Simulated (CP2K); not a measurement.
**C2H7BFN (SMILES CBC(N)F), step by step**

Aim: a structure relaxation (PM6), then a structure relaxation of C2H7BFN. 

The calculation is run with CP2K 2026.2.

5 further runs of the same task are left out: 1 that didn't finish, 4 set aside as unsound or not needed.

### 1 Starting point

C2H7BFN: 12 atoms, total charge 0, spin state singlet. As SMILES, `CBC(N)F`. The coordinates come from a GFN2-xTB relaxation. This is one conformer, not always the lowest. The run starts from this shape.

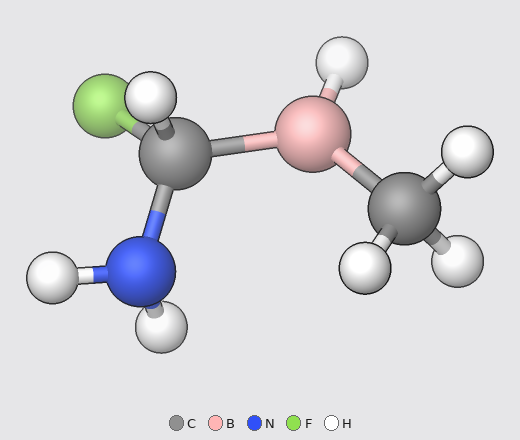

The structure, seen from a chosen angle (carbon grey, boron pink, nitrogen blue, fluorine green, hydrogen white).

### 2 A geometry optimisation at PM6 (run 1)

Input file mol.inp:

```
&GLOBAL
    PROJECT_NAME mol
    RUN_TYPE GEO_OPT
    PRINT_LEVEL LOW
&END

&FORCE_EVAL
    METHOD Quickstep
    &DFT
        CHARGE 0
        MULTIPLICITY 1
        &QS
            METHOD PM6
            EPS_DEFAULT 1.0E-10
            &SE
                &COULOMB
                    CUTOFF [angstrom] 50
                    RC_RANGE [angstrom] 0
                &END
                &EXCHANGE
                    CUTOFF [angstrom] 50
                    RC_RANGE [angstrom] 0
                &END
            &END
        &END
        &POISSON
            PERIODIC NONE
            POISSON_SOLVER ANALYTIC
        &END
        # self-consistent field
        &SCF
            SCF_GUESS ATOMIC
            EPS_SCF 1.0E-07
            MAX_SCF 80
            ADDED_MOS 4
            &DIAGONALIZATION
                ALGORITHM STANDARD
            &END
            &MIXING
                METHOD DIRECT_P_MIXING
                ALPHA 0.4
            &END
        &END
        # extra output
        &PRINT
            &MOMENTS
                PERIODIC F
                REFERENCE COM
                MAX_MOMENT 1
            &END
            &MULLIKEN OFF
            &END
            &HIRSHFELD OFF
            &END
        &END
    &END
    # structure
    &SUBSYS
        &CELL
            ABC [angstrom] 16.4 15.2 16.2
            PERIODIC NONE
        &END
        &COORD
            C     -1.464180    -0.558260     0.612260
            B     -0.123380     0.168660     0.946990
            C      0.806230     0.672810    -0.241270
            N      0.836530    -0.155040    -1.397450
            F      2.136580     0.951960     0.209440
            H     -2.308810    -0.069300     1.096560
            H     -1.446770    -1.567880     1.023560
            H     -1.673360    -0.634850    -0.450890
            H      0.207740     0.376000     2.047490
            H      0.438280     1.669760    -0.543970
            H      1.166750    -1.087040    -1.175950
            H      1.424390     0.233190    -2.126760
        &END
        &TOPOLOGY
            &CENTER_COORDINATES
            &END
        &END
    &END
&END

# ionic moves
&MOTION
    &GEO_OPT
        OPTIMIZER BFGS
        MAX_ITER 100
        MAX_FORCE 4.5E-04
        RMS_FORCE 3.0E-04
    &END
    &PRINT
        &TRAJECTORY
            &EACH
                GEO_OPT 1
            &END
        &END
        &FORCES ON
            &EACH
                GEO_OPT 1
            &END
        &END
        &RESTART OFF
        &END
        &RESTART_HISTORY OFF
        &END
    &END
&END
```

The run is started by

```bash
$ OMP_NUM_THREADS=1 cp2k.psmp -i mol.inp -o mol.out
```

What it wrote:

```text
CP2K| version string:                                       CP2K version 2026.2
 CP2K| Input file name                                                   mol.inp

 GLOBAL| Basis set file name                                           BASIS_SET
 GLOBAL| Potential file name                                           POTENTIAL
 GLOBAL| Coordinate file name                                      __STD_INPUT__
 GLOBAL| Method name                                                        CP2K
 GLOBAL| Project name                                                        mol
 GLOBAL| Run type                                                        GEO_OPT
 GLOBAL| FFT library                                                       FFTW3
 GLOBAL| Diagonalization library                                       ScaLAPACK
 GLOBAL| Global print level                                                  LOW
 GLOBAL| Total number of message passing processes                             1
 GLOBAL| Number of threads for this process                                    1
 GLOBAL| CPU model name                                                  UNKNOWN

 GENERATE|  Preliminary Number of Bonds generated:                             0
 GENERATE|  Achieved consistency in connectivity generation.

                                   2008 - 2015

 SEMIEMPIRICAL|                             Coulomb Integral cutoff/taper values
 SEMIEMPIRICAL| Cutoff [a.u.]                                             94.486
 SEMIEMPIRICAL| Taper  [a.u.]                                             94.486
 SEMIEMPIRICAL| Range  [a.u.]                                              0.000

 SEMIEMPIRICAL|                            Exchange Integral cutoff/taper values
 SEMIEMPIRICAL| Cutoff [a.u.]                                             94.486
 SEMIEMPIRICAL| Taper  [a.u.]                                             94.486
 SEMIEMPIRICAL| Range  [a.u.]                                              0.000

 TOTAL NUMBERS AND MAXIMUM NUMBERS

  Total number of            - Atomic kinds:                                   5
                             - Atoms:                                         12
                             - Shell sets:                                    17
                             - Shells:                                        17
                             - Primitive Cartesian functions:                102
                             - Cartesian basis functions:                     27
                             - Spherical basis functions:                     27

  Maximum angular momentum of the orbital basis functions:                     1

 SCF PARAMETERS         Density guess:                                    ATOMIC
                        --------------------------------------------------------
                        max_scf:                                              80
                        max_scf_history:                                       0
                        max_diis:                                              4
                        --------------------------------------------------------
                        eps_scf:                                        1.00E-07
                        eps_scf_history:                                0.00E+00
                        eps_diis:                                       1.00E-01
                        eps_eigval:                                     1.00E-05
                        --------------------------------------------------------
                        level_shift [a.u.]:                             0.000000
                        added MOs                                         4    0
                        --------------------------------------------------------
                        Mixing method:                           DIRECT_P_MIXING
                        --------------------------------------------------------
                        No outer SCF

 BFGS| Use rational function optimization for step estimation:                NO
 BFGS| Use model Hessian for initial guess:                                  YES
 BFGS| Restart Hessian:                                                       NO
 BFGS| Trust radius:                                                       0.472

 *******************************************************************************
 ***                     STARTING GEOMETRY OPTIMIZATION                      ***
 ***                                   BFGS                                  ***
 *******************************************************************************

 Extrapolation method: initial_guess

 Number of electrons:                                                         30
 Number of occupied orbitals:                                                 15
 Number of molecular orbitals:                                                19

 Number of orbital functions:                                                 27
 Number of independent orbital functions:                                     27

 SCF WAVEFUNCTION OPTIMIZATION

  Step     Update method      Time    Convergence         Total energy    Change
[... 33 lines left out ...]
 SE_DIPOLE| Moment [a.u.]           0.41968388       0.28753079       0.06216274
[... 48 lines left out ...]
  *** SCF run converged in    17 steps ***
[... 13 lines left out ...]
 SE_DIPOLE| Moment [Debye]          1.03030355       0.70410855       0.14343450
[... 21 lines left out ...]
 OPT| Convergence limit for RMS step size                           0.0015000000
[... 8 lines left out ...]
 OPT| RMS gradient is converged                                               NO
[... 46 lines left out ...]
 SE_DIPOLE| Dipole type                                             non-periodic
[... 19 lines left out ...]
 OPT| Convergence limit for maximum step size                       0.0030000000
[... 8 lines left out ...]
 OPT| Maximum gradient is converged                                           NO
[... 46 lines left out ...]
  Total energy [eV]:                                        -1046.26055808143406
[... 7 lines left out ...]
 SE_DIPOLE| Derivative [a.u.]       0.00000000       0.00000000       0.00000000
[... 21 lines left out ...]
 OPT| RMS step size is converged                                              NO
[... 26 lines left out ...]
  Step     Update method      Time    Convergence         Total energy    Change
[... 28 lines left out ...]
 SE_DIPOLE| Moment [a.u.]           0.30286028       0.21809315       0.01837019
[... 19 lines left out ...]
 OPT| Maximum step size is converged                                          NO
[... 10 lines left out ...]
 OPT| Convergence limit for RMS gradient                            0.0003000000
[... 42 lines left out ...]
  Heat of formation [kcal/mol]:                               -51.74499170736053
[... 11 lines left out ...]
 OPT| Total energy [hartree]                                      -38.4494127832
[... 17 lines left out ...]
 OPT| Convergence limit for maximum gradient                        0.0004500000
[... 36 lines left out ...]
  *** SCF run converged in    10 steps ***
[... 13 lines left out ...]
 SE_DIPOLE| Moment [Debye]          0.76420472       0.55042724       0.03963905
[... 21 lines left out ...]
 OPT| Convergence limit for RMS step size                           0.0015000000
[... 8 lines left out ...]
 OPT| RMS gradient is converged                                              YES
[... 43 lines left out ...]
 SE_DIPOLE| Dipole type                                             non-periodic
[... 19 lines left out ...]
 OPT| Convergence limit for maximum step size                       0.0030000000
[... 8 lines left out ...]
 OPT| Maximum gradient is converged                                          YES
[... 42 lines left out ...]
  Total energy [eV]:                                        -1046.26195951075283
[... 7 lines left out ...]
 SE_DIPOLE| Derivative [a.u.]       0.00000000       0.00000000       0.00000000
[... 21 lines left out ...]
 OPT| RMS step size is converged                                              NO
[... 26 lines left out ...]
  Step     Update method      Time    Convergence         Total energy    Change
[... 25 lines left out ...]
 SE_DIPOLE| Moment [a.u.]           0.30046775       0.22002990       0.01197569
[... 19 lines left out ...]
 OPT| Maximum step size is converged                                          NO
[... 10 lines left out ...]
 OPT| Convergence limit for RMS gradient                            0.0003000000
[... 42 lines left out ...]
  Heat of formation [kcal/mol]:                               -51.75264493135390
[... 11 lines left out ...]
 OPT| Total energy [hartree]                                      -38.4494249794
[... 17 lines left out ...]
 OPT| Convergence limit for maximum gradient                        0.0004500000
[... 36 lines left out ...]
  *** SCF run converged in    10 steps ***
[... 6 lines left out ...]
  Total energy [eV]:                                        -1046.26207839869267

  Atomic reference energy [eV]:                              1044.01785526723620
  Heat of formation [kcal/mol]:                               -51.75301896878860

 SE_DIPOLE| Dipole type                                             non-periodic
 SE_DIPOLE| Moment [a.u.]           0.30176239       0.22239741       0.00899629
 SE_DIPOLE| Moment [Debye]          0.76700342       0.56527779       0.02286629
 SE_DIPOLE| Derivative [a.u.]       0.00000000       0.00000000       0.00000000

 ENERGY| Total FORCE_EVAL ( QS ) energy [hartree]            -38.449425575487780

 OPT| **************************************************************************
 OPT| Step number                                                             11
 OPT| Optimization method                                                   BFGS
 OPT| Total energy [hartree]                                      -38.4494255755
 OPT| Effective energy change [hartree]                            -0.0000005961
 OPT| Predicted energy change [hartree]                            -0.0000004581
 OPT| Scaling factor                                                0.0000000000
 OPT| Step size                                                     0.0028519525
 OPT| Trust radius                                                  0.4724315332
 OPT| Decrease in energy                                                     YES
 OPT| Used time [s]                                                        0.020
 OPT|
 OPT| Maximum step size                                             0.0028519525
 OPT| Convergence limit for maximum step size                       0.0030000000
 OPT| Maximum step size is converged                                         YES
 OPT|
 OPT| RMS step size                                                 0.0009415379
 OPT| Convergence limit for RMS step size                           0.0015000000
 OPT| RMS step size is converged                                             YES
 OPT|
 OPT| Maximum gradient                                              0.0000806747
 OPT| Convergence limit for maximum gradient                        0.0004500000
 OPT| Maximum gradient is converged                                          YES
 OPT|
 OPT| RMS gradient                                                  0.0000289644
 OPT| Convergence limit for RMS gradient                            0.0003000000
 OPT| RMS gradient is converged                                              YES
 OPT| **************************************************************************
 OPT| Estimated peak process memory after this step [MiB]                    139

 *******************************************************************************
 ***                    GEOMETRY OPTIMIZATION COMPLETED                      ***
 *******************************************************************************

 write_final_structure: Optimization converged, writing XYZ file gladly:
  mol-FINAL-1_11.xyz

 write_final_structure: Optimization converged, writing CIF file gladly:
  mol-FINAL-1_11.cif

 write_final_structure: Done!

                    Reevaluating energy at the minimum

 Extrapolation method: ASPC

 Number of electrons:                                                         30
 Number of occupied orbitals:                                                 15
 Number of molecular orbitals:                                                19

 Number of orbital functions:                                                 27
 Number of independent orbital functions:                                     27

 SCF WAVEFUNCTION OPTIMIZATION

  Step     Update method      Time    Convergence         Total energy    Change
  ------------------------------------------------------------------------------
     1 P_Mix/Diag. 0.40E+00    0.0     0.00026803       -38.4494250916 -3.84E+01
     2 P_Mix/Diag. 0.40E+00    0.0     0.00018869       -38.4494252299 -1.38E-07
     3 DIIS/Diag.  0.22E-04    0.0     0.00019450       -38.4494253359 -1.06E-07
     4 DIIS/Diag.  0.70E-05    0.0     0.00001044       -38.4494255746 -2.39E-07
     5 DIIS/Diag.  0.12E-04    0.0     0.00002392       -38.4494255731  1.54E-09
     6 DIIS/Diag.  0.23E-05    0.0     0.00000650       -38.4494255754 -2.39E-09
     7 DIIS/Diag.  0.35E-06    0.0     0.00000056       -38.4494255755 -4.29E-11
     8 DIIS/Diag.  0.25E-06    0.0     0.00000026       -38.4494255755 -1.78E-12
     9 DIIS/Diag.  0.18E-06    0.0     0.00000004       -38.4494255755 -2.70E-13

  *** SCF run converged in     9 steps ***

  Core-core repulsion energy [eV]:                           2224.58601505496790
  Core Hamiltonian energy [eV]:                             -1707.12796852418410
  Two-electron integral energy [eV]:                        -3127.44024985893611
  Electronic energy [eV]:                                   -3270.84809345365193

  Total energy [eV]:                                        -1046.26207839868425

  Atomic reference energy [eV]:                              1044.01785526723620
  Heat of formation [kcal/mol]:                               -51.75301896859241

 SE_DIPOLE| Dipole type                                             non-periodic
 SE_DIPOLE| Moment [a.u.]           0.30176211       0.22239724       0.00899649
 SE_DIPOLE| Moment [Debye]          0.76700270       0.56527735       0.02286680
 SE_DIPOLE| Derivative [a.u.]       0.00000000       0.00000000       0.00000000

 ENERGY| Total FORCE_EVAL ( QS ) energy [hartree]            -38.449425575487531

 MEMORY| Estimated peak process memory [MiB]                                 139

 -------------------------------------------------------------------------------
 -                                                                             -
 -                                T I M I N G                                  -
 -                                                                             -
 -------------------------------------------------------------------------------
 SUBROUTINE                       CALLS  ASD         SELF TIME        TOTAL TIME
                                MAXIMUM       AVERAGE  MAXIMUM  AVERAGE  MAXIMUM
 CP2K                                 1  1.0    0.002    0.002    0.300    0.300
 cp_geo_opt                           1  2.0    0.000    0.000    0.293    0.293
 geoopt_bfgs                          1  3.0    0.003    0.003    0.293    0.293
 cp_eval_at                          13  4.0    0.002    0.002    0.281    0.281
 qs_forces                           12  5.0    0.001    0.001    0.263    0.263
 qs_energies                         13  5.9    0.001    0.001    0.257    0.257
 scf_env_do_scf                      13  6.9    0.000    0.000    0.230    0.230
 scf_env_do_scf_inner_loop          154  7.9    0.006    0.006    0.229    0.229
 qs_scf_new_mos                     154  8.9    0.001    0.001    0.158    0.158
 calculate_dm_sparse                166  9.9    0.001    0.001    0.102    0.102
 cp_dbcsr_plus_fm_fm_t              166 10.9    0.001    0.001    0.101    0.101
 dbcsr_multiply_generic             166 11.9    0.004    0.004    0.077    0.077
 rebuild_ks_matrix                  166  9.7    0.000    0.000    0.059    0.059
 build_se_fock_matrix               166 10.7    0.001    0.001    0.059    0.059
 qs_ks_update_qs_env                154  8.9    0.000    0.000    0.053    0.053
 -------------------------------------------------------------------------------

 -------------------------------------------------------------------------------
```

Run time: 0.52 s. Hardware: 1 thread of Arm Neoverse V1, shared host.

Step by step:

```tsv
step	energy from the first frame kept (eV)	largest force (eV/Å)
1	0.0000	1.0779
2	-0.0317	0.4354
3	-0.0369	0.0918
4	-0.0379	0.0364
5	-0.0380	0.0248
6	-0.0381	0.0130
7	-0.0382	0.0120
8	-0.0383	0.0182
9	-0.0383	0.0195
10	-0.0384	0.0093
11	-0.0384	0.0046
12	-0.0384	0.0046
```

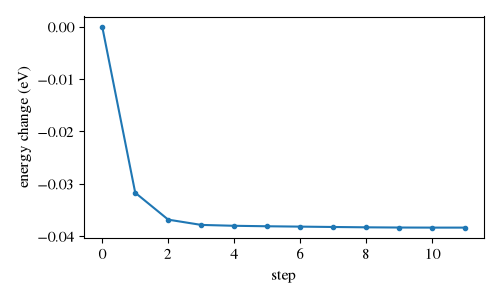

Energy along the run.

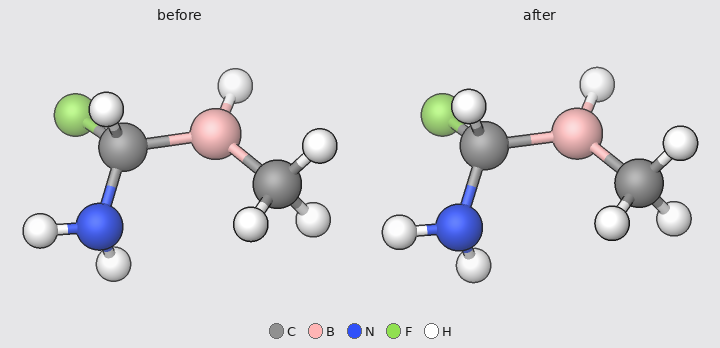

Before and after, at one scale.

After the run. Bond lengths: C1–B2 1.557 Å, B2–C3 1.598 Å, C3–N4 1.461 Å, C3–F5 1.388 Å, C1–H6 1.093 Å, C1–H7 1.095 Å, C1–H8 1.093 Å, B2–H9 1.184 Å, C3–H10 1.122 Å, N4–H11 1.015 Å, N4–H12 1.017 Å. Some angles: C1–B2–C3 119.3°, B2–C3–N4 115.7°, B2–C3–F5 107.7°, N4–C3–F5 110.0°, C1–B2–H9 121.5°, C3–B2–H9 119.1°, B2–C1–H6 110.0°, B2–C1–H7 108.2°, B2–C1–H8 113.5°, B2–C3–H10 107.1°.

(Continued in part 2 of 2.)
